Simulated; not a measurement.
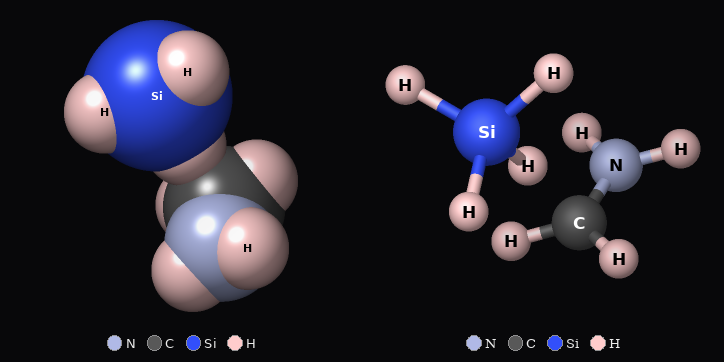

Both panels show the same species.

State: charge +1, singlet. The geometry was computed by an optimisation with PBE0-D4/def2-TZVP. No frequency run is at hand to confirm it as a minimum.

Count the atoms of each element.

Answer. CH8NSi(+), 11 atoms: 1 carbon, 8 hydrogen, 1 nitrogen and 1 silicon. Judged by distances it falls into 2 fragments: CH4N, SiH4.

How many bonds of each kind are drawn?

Answer. 4 Si–H, 2 N–H, 2 C–H, 1 C–N. Sticks follow a distance rule.

Cost: the PBE0-D4/def2-TZVP run behind this (11 atoms in its input) took 40 s of wall time on 2 threads of Arm Neoverse V2. The host was shared, and the program was a development build.
